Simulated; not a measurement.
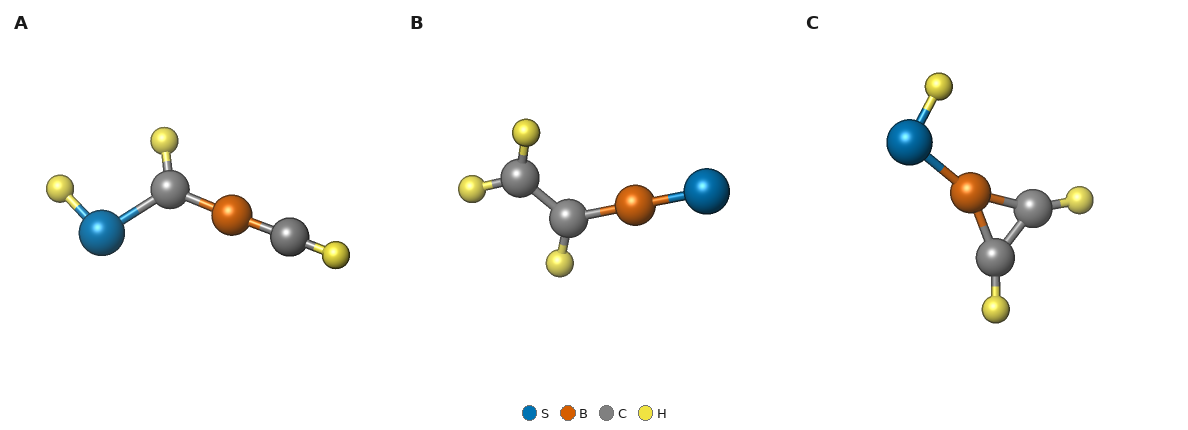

3 stationary structures of one formula. Geometries: PBE-D4/def2-SVP. Electronic energies: PBE-D4/def2-SVP, without zero-point energy. No frequency run is at hand to confirm each as a minimum. Each is one conformer, not always the lowest.

Question: Which structure is the most stable?

Answer: B is lowest (Cs); C lies 89.7 kJ/mol above it (Cs), A lies 365.2 kJ/mol above it (Cs).

Run times: 3 timed runs behind this (inputs of 7 atoms) needed 11 to 22 s of wall time each, on 2 threads of Arm Neoverse V2. The hosts were shared, so the times are rough. The program was a development build.
